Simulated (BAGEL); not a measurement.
# [NH3]+ (SMILES [NH3+]) at ROHF/cc-pVTZ (density fitting with qzvpp-jkfit)

Aim: the energy change on altering one bond length of [NH3]+ at ROHF/cc-pVTZ (density fitting with qzvpp-jkfit), from 2 runs. 

Program for the calculation: BAGEL 1.2.2.

2 further runs of the same task are left out: 2 set aside as unsound or not needed.

## 1. The molecule

The species is [NH3]+ (4 atoms), meant as a doublet with charge +1. SMILES: `[NH3+]`. Geometry: relaxed at GFN2-xTB.

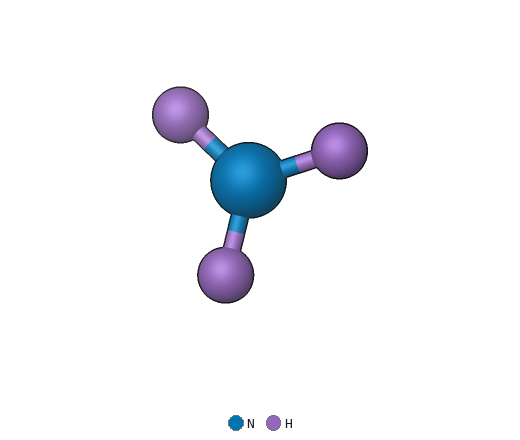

Viewed from a chosen angle; nitrogen blue, hydrogen purple.

## 2. A single-point energy at ROHF/cc-pVTZ (density fitting with qzvpp-jkfit)

The input, hf.json:

```json
{ "bagel": [

{
  "title": "molecule",
  "basis": "cc-pvtz.json",
  "df_basis": "qzvpp-jkfit",
  "angstrom": "true",
  "geometry": [
    { "atom": "N", "xyz": [    0.000140,   -0.000820,   -0.000330 ] },
    { "atom": "H", "xyz": [    0.510700,   -0.238750,    0.859300 ] },
    { "atom": "H", "xyz": [   -0.995460,   -0.239520,   -0.089810 ] },
    { "atom": "H", "xyz": [    0.484620,    0.479080,   -0.769160 ] }
  ]
},
{
  "title": "rohf",
  "charge": 1,
  "nopen": 1
},
{
  "title": "print",
  "file": "orbitals.molden",
  "orbitals": "true"
}

]}
```

The basis set cc-pVTZ is read from a file made from the Basis Set Exchange's data (not shown).

Run with:

```console
BAGEL_NUM_THREADS=1 BAGEL hf.json > hf.out
```

Standard output:

```text
* using 1 threads per process

  ===============================================================
  ===============================================================

  *** Geometry ***

  { "atom" : "N", "xyz" : [      0.000265,     -0.001550,     -0.000624 ] },
  { "atom" : "H", "xyz" : [      0.965083,     -0.451172,      1.623842 ] },
  { "atom" : "H", "xyz" : [     -1.881147,     -0.452627,     -0.169716 ] },
  { "atom" : "H", "xyz" : [      0.915799,      0.905330,     -1.453502 ] },

  Number of auxiliary basis functions:      131

  Since a DF basis is specified, we compute 2- and 3-index integrals:
    o Being stored without compression. Storage requirement is 0.005 GB

  Number of basis functions:       72
  Number of electrons      :       10

    * METHOD: MOLECULE                             0.02

  *** Open-shell HF ***

  === Nuclear Repulsion ===
    11.7049204604

      * DIIS with orbital gradients will be used.

  === ROHF iteration (cc-pvtz.json) ===
      0        -55.85702048          0.02692340           0.00
      1        -55.89381592          0.00836463           0.01
      2        -55.89690461          0.00321548           0.01
      3        -55.89729253          0.00090235           0.01
      4        -55.89734788          0.00011149           0.01
      5        -55.89734927          0.00001637           0.01
      6        -55.89734916          0.00000251           0.01
      7        -55.89734915          0.00000062           0.01
      8        -55.89734915          0.00000015           0.01
      9        -55.89734915          0.00000005           0.01
     10        -55.89734915          0.00000001           0.01
    * SCF iteration converged.

    * S^2 (ROHF) is 0.7500

    * Permanent dipole moment:
           (    0.000260,    -0.001322,    -0.000566) a.u.

    * METHOD: ROHF                                 0.11

    * METHOD: PRINT                                0.01

  ===============================================================
```

Run time: 0.46 s. Hardware: 1 thread of Intel Xeon 6975P-C (Granite Rapids), shared host; peak memory 0.078 GiB.

## 3. The distorted shape

The input, job.json:

```json
{ "bagel" : [

{
  "title" : "molecule",
  "basis" : "cc-pvtz.json",
  "df_basis" : "qzvpp-jkfit",
  "angstrom" : "true",
  "geometry" : [
    { "atom" : "N", "xyz" : [   -0.145212,   -0.144798,    0.230332 ] },
    { "atom" : "H", "xyz" : [    0.365348,   -0.382728,    1.089962 ] },
    { "atom" : "H", "xyz" : [   -1.140812,   -0.383498,    0.140852 ] },
    { "atom" : "H", "xyz" : [    0.484620,    0.479080,   -0.769160 ] }
  ]
},
{
  "title" : "rohf",
  "charge" : 1,
  "nopen" : 1
},
{
  "title" : "print",
  "file" : "orbitals.molden",
  "orbitals" : "true"
}

]}
```

The basis set cc-pVTZ is read from a file made from the Basis Set Exchange's data (not shown).

Run with:

```console
BAGEL_NUM_THREADS=1 BAGEL job.json > job.out
```

Standard output:

```text
* using 1 threads per process

  ===============================================================
  ===============================================================

  *** Geometry ***

  { "atom" : "N", "xyz" : [     -0.274411,     -0.273629,      0.435264 ] },
  { "atom" : "H", "xyz" : [      0.690408,     -0.723251,      2.059730 ] },
  { "atom" : "H", "xyz" : [     -2.155822,     -0.724706,      0.266172 ] },
  { "atom" : "H", "xyz" : [      0.915799,      0.905330,     -1.453502 ] },

  Number of auxiliary basis functions:      131

  Since a DF basis is specified, we compute 2- and 3-index integrals:
    o Being stored without compression. Storage requirement is 0.005 GB

  Number of basis functions:       72
  Number of electrons      :       10

    * METHOD: MOLECULE                             0.02

  *** Open-shell HF ***

  === Nuclear Repulsion ===
    10.7940646165

      * DIIS with orbital gradients will be used.

  === ROHF iteration (cc-pvtz.json) ===
      0        -55.80802587          0.02525096           0.00
      1        -55.84314675          0.00834566           0.01
      2        -55.84660534          0.00357960           0.01
      3        -55.84715678          0.00097472           0.01
      4        -55.84724162          0.00012901           0.01
      5        -55.84724363          0.00002056           0.01
      6        -55.84724354          0.00000404           0.01
      7        -55.84724353          0.00000079           0.01
      8        -55.84724353          0.00000031           0.01
      9        -55.84724353          0.00000018           0.01
     10        -55.84724353          0.00000007           0.01
     11        -55.84724353          0.00000002           0.01
     12        -55.84724353          0.00000001           0.01
    * SCF iteration converged.

    * S^2 (ROHF) is 0.7500

    * Permanent dipole moment:
           (   -0.129509,    -0.129860,     0.205341) a.u.

    * METHOD: ROHF                                 0.09

    * METHOD: PRINT                                0.01

  ===============================================================
```

It took 0.4 s on 1 thread of Intel Xeon 6975P-C (Granite Rapids), shared host; peak memory 0.078 GiB.

## 4. Results

At ROHF/cc-pVTZ (density fitting with qzvpp-jkfit):

```
                                                         quantity         value
                                        first shape: total energy  -55.89735 Eh
                                                first shape: ⟨S²⟩         0.750
                                    distorted shape: total energy  -55.84724 Eh
                                            distorted shape: ⟨S²⟩         0.750
energy change with the N1–H4 bond stretched from 1.028 to 1.336 Å      1.363 eV
```

What this shows: With the N1–H4 bond stretched from 1.028 to 1.336 Å the energy rises by 1.36 eV (31 kcal/mol). The first shape isn't relaxed at this level, so the change isn't measured from a minimum.
